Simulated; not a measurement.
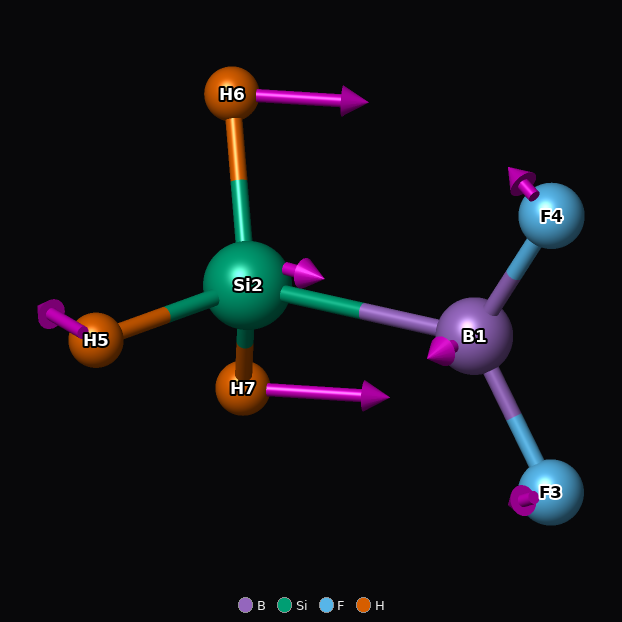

The arrows show one normal mode. Harmonic vibrations computed with RKS PBE0-D4/def2-TZVP at a stationary point of the same level.

At what wavenumber does it lie?

Answer. 375 cm⁻¹; it is mode 4 of 15 counted from the lowest.

A run of the PBE0-D4/def2-TZVP vibrational analysis behind this (7 atoms in its input) took 39 s of wall time on 4 threads of Arm Neoverse V1. The host was shared, so the time is rough. The program was a development build.
